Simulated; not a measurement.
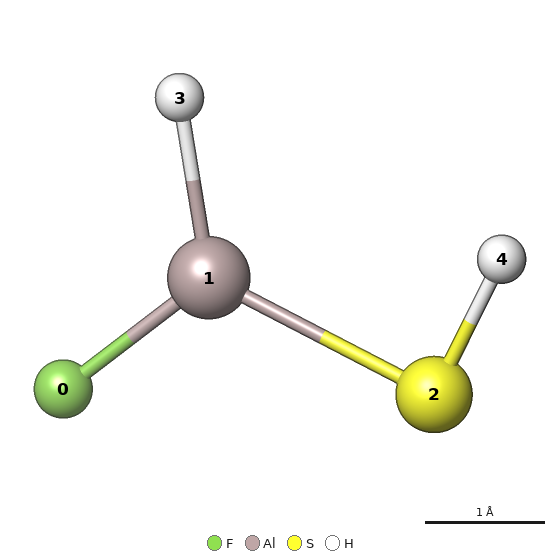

Starting geometry of the run. Atoms are numbered from 0, in the order of the input.

Input file:

```yaml
crystal:
  periodic: [false, false, false]
  atoms:
    - {symbol: F, position_ang: [-1.203507, -1.535789, 0.877517]}
    - {symbol: Al, position_ang: [-0.513882, -0.309052, 0.024808]}
    - {symbol: S, position_ang: [1.536104, 0.182613, 0.533468]}
    - {symbol: H, position_ang: [-1.341123, 0.430416, -1.085193]}
    - {symbol: H, position_ang: [1.572310, 1.158211, -0.392100]}
basis:
  gaussian: {orbitals: def2-SVP}
hamiltonian: {xc: {name: revPBE}}
md: {timestep: 2 fs, n_steps: 50, ensemble: nve, temperature: 500, initial_velocities: maxwell_boltzmann, seed: 494}
```

Command:

```sh
dft run in.yaml --threads 2 --pin off --events-out ev --progress --plain --max-ram 32768MiB --backend cpu
```

Output (its end):

```
mean field -20172.50045669 eV, -741.3257183713 hartree, gradient 1.2e-5 eV, S^2 0.000000; 1 other end points of the search recorded, 0 dependent functions left out
the calculation of the forces begins
reference -20172.50050018 eV, -741.3257199698 hartree; 20, 20 occupied and 40, 40 virtual orbitals, 662 factors
md step    50: t =   100.00 fs  T =   248.3 K  F+E_penalty+E_count = -20172.50045669 eV  E_kin = 0.096286 eV  conserved = -20172.40417072 eV  (25 SCF iters)
Total energy: -20172.50050018 eV, -741.3257199698 hartree
Atom 0 at    -1.308724    -1.583235     0.887189 Å, force     0.858350     0.650313    -0.359852 eV/Å
Atom 1 at    -0.505081    -0.318935     0.022678 Å, force    -0.965791    -0.471408     0.383835 eV/Å
Atom 2 at     1.591824     0.219269     0.525310 Å, force    -0.067815     0.021343    -0.156839 eV/Å
Atom 3 at    -1.596385     0.354293    -0.951602 Å, force     0.469701     0.094352    -0.030995 eV/Å
Atom 4 at     1.802877     1.227236    -0.391507 Å, force    -0.294445    -0.294600     0.163851 eV/Å
Dipole moment:     0.185661     0.331959    -0.309197 e Å
```

The calculation finished and met its thresholds.

Timing: the run behind this (5 atoms in its input) needed 46 s on 2 threads (processor not recorded). The program was a development build.
